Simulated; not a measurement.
**Frequency calculation, with input and output: Cu₂**

- system: Cu₂
- method: wB97X/6-31G, RKS

The geometry was optimised with wB97X/6-31G. Figures and captions count atoms from 1; the log counts them from 0 in places.

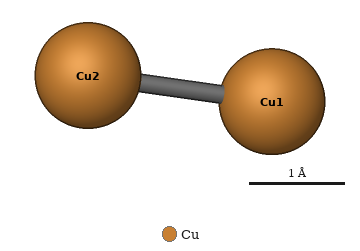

**Figure 1.** The structure (ball-and-stick view, seen at a tilt; atoms are numbered from 1 in the order of the input). Sticks mark near contacts. Bond lengths as drawn: Cu–Cu 2.03 Å.

## The input
```yaml
crystal:
  periodic: [false, false, false]
  atoms:
    - {symbol: Cu, position_ang: [-0.074493, -0.098748, 0.127342]}
    - {symbol: Cu, position_ang: [-0.014155, -0.000772, 2.151781]}
basis:
  gaussian: {orbitals: 6-31G}
hamiltonian: {xc: {name: wB97X}}
phonons: {temperatures: {t_min: 200, t_max: 1000, t_step: 200}}
```

Command:
```bash
dft run molecule.yaml --threads 1 --pin off --max-ram 2610MiB --events-out events.jsonl --progress --plain --runs-dir runs
```

## Output
```
Functional definition: wB97X
  name "wB97X"
  parameter omega = 0.3/bohr
  parameter cx = 0.157706
  parameter cx1 = 0.726479
  parameter cx2 = 1.04760
  parameter cx3 = -5.70635
  parameter cx4 = 13.2794
  parameter css1 = -4.33879
  parameter css2 = 18.2308
  parameter css3 = -31.7430
  parameter css4 = 17.2901
  parameter cos1 = 2.37031
  parameter cos2 = -11.3995
  parameter cos3 = 6.58405
  parameter cos4 = -3.78132
  exchange = spin_sum(e_x_unif_sr(omega)*poly(b97_u_x, 1 - cx, cx1, cx2, cx3, cx4)) + cx*exact_x_sr(omega)
      + exact_x_lr(omega)
  correlation = spin_sum(e_c_pw_same_spin*poly(b97_u_same, 1, css1, css2, css3, css4))
      + integral(e_c_pw_opposite_spin*poly(b97_u_opposite, 1, cos1, cos2, cos3, cos4))
625 factors; integrals over basis functions are off by at most 2.5e-4 eV
120 factors; integrals over basis functions are off by at most 1.7e-4 eV
mean field evaluation 1: about -89256.7237 eV, gradient 7.8e1 eV
mean field evaluation 2: about -89018.8608 eV, gradient 4.2e2 eV
mean field evaluation 4: about -89263.5912 eV, gradient 4.8e0 eV
mean field evaluation 8: about -89263.7107 eV, gradient 6.6e-1 eV
mean field evaluation 16: about -89263.7180 eV, gradient 3.7e-4 eV
mean field -89263.71800347 eV, -3280.3811315063 hartree, gradient 6.8e-5 eV, S^2 0.000000; 0 other end points of the search recorded, 0 dependent functions left out
the calculation of the forces begins
reference -89263.71797916 eV, -3280.3811306129 hartree; 29, 29 occupied and 29, 29 virtual orbitals, 625 factors
these checks for a lower state are left out or cut short: stability, starts, cluster_reference, orbital_swaps, neighbouring_geometries, increment
625 factors; integrals over basis functions are off by at most 2.5e-4 eV
120 factors; integrals over basis functions are off by at most 1.7e-4 eV
mean field -89263.71800346 eV, -3280.3811315061 hartree, gradient 5.0e-7 eV, S^2 0.000000; 0 other end points of the search recorded, 0 dependent functions left out
the calculation of the forces begins
reference -89263.71797916 eV, -3280.3811306128 hartree; 29, 29 occupied and 29, 29 virtual orbitals, 625 factors
these checks for a lower state are left out or cut short: stability, starts, cluster_reference, orbital_swaps, neighbouring_geometries, increment
625 factors; integrals over basis functions are off by at most 2.5e-4 eV
120 factors; integrals over basis functions are off by at most 1.7e-4 eV
mean field evaluation 32: about -89263.7180 eV, gradient 9.3e-2 eV
mean field -89263.71800346 eV, -3280.3811315061 hartree, gradient 1.6e-6 eV, S^2 0.000000; 0 other end points of the search recorded, 0 dependent functions left out
the calculation of the forces begins
reference -89263.71797916 eV, -3280.3811306128 hartree; 29, 29 occupied and 29, 29 virtual orbitals, 625 factors
these checks for a lower state are left out or cut short: stability, starts, cluster_reference, orbital_swaps, neighbouring_geometries, increment
625 factors; integrals over basis functions are off by at most 2.5e-4 eV
120 factors; integrals over basis functions are off by at most 1.7e-4 eV
mean field -89263.71800346 eV, -3280.3811315061 hartree, gradient 1.7e-6 eV, S^2 0.000000; 0 other end points of the search recorded, 0 dependent functions left out
the calculation of the forces begins
reference -89263.71797916 eV, -3280.3811306128 hartree; 29, 29 occupied and 29, 29 virtual orbitals, 625 factors
these checks for a lower state are left out or cut short: stability, starts, cluster_reference, orbital_swaps, neighbouring_geometries, increment
625 factors; integrals over basis functions are off by at most 2.5e-4 eV
120 factors; integrals over basis functions are off by at most 1.7e-4 eV
mean field -89263.71800346 eV, -3280.3811315061 hartree, gradient 4.4e-7 eV, S^2 0.000000; 0 other end points of the search recorded, 0 dependent functions left out
the calculation of the forces begins
reference -89263.71797916 eV, -3280.3811306128 hartree; 29, 29 occupied and 29, 29 virtual orbitals, 625 factors
these checks for a lower state are left out or cut short: stability, starts, cluster_reference, orbital_swaps, neighbouring_geometries, increment
625 factors; integrals over basis functions are off by at most 2.5e-4 eV
120 factors; integrals over basis functions are off by at most 1.7e-4 eV
mean field -89263.71795321 eV, -3280.3811296592 hartree, gradient 1.3e-6 eV, S^2 0.000000; 0 other end points of the search recorded, 0 dependent functions left out
the calculation of the forces begins
reference -89263.71792890 eV, -3280.3811287659 hartree; 29, 29 occupied and 29, 29 virtual orbitals, 625 factors
these checks for a lower state are left out or cut short: stability, starts, cluster_reference, orbital_swaps, neighbouring_geometries, increment
625 factors; integrals over basis functions are off by at most 2.5e-4 eV
120 factors; integrals over basis functions are off by at most 1.7e-4 eV
mean field evaluation 64: about -89263.7179 eV, gradient 1.6e-6 eV
mean field -89263.71793861 eV, -3280.3811291227 hartree, gradient 1.5e-6 eV, S^2 0.000000; 0 other end points of the search recorded, 0 dependent functions left out
the calculation of the forces begins
reference -89263.71791430 eV, -3280.3811282293 hartree; 29, 29 occupied and 29, 29 virtual orbitals, 625 factors
Total energy: -89263.71797916 eV, -3280.3811306129 hartree
Atom 0 at    -0.074493    -0.098748     0.127342 Å, force     0.000090     0.000145     0.003005 eV/Å
Atom 1 at    -0.014155    -0.000772     2.151781 Å, force    -0.000090    -0.000145    -0.003005 eV/Å
Dipole moment:    -0.000000     0.000000     0.000000 e Å
Vibrations: 397.05 cm⁻¹, zero-point energy 0.024614 eV
```

## Key numbers

| quantity | value |
| --- | --- |
| outcome | converged |
| total energy | −3280.381131 hartree |
| basis functions | 58 |
| largest force | 0.003 eV/Å |
| zero-point energy | 0.000905 hartree |
| dipole moment | 0.00 D |
| wavenumbers, lowest and highest | 397 cm⁻¹ |
| hardware | 1 thread of Arm Neoverse V1, 24 GiB of memory available, shared host |
| wall time | 32 s |
| peak memory | 0.17 GiB |
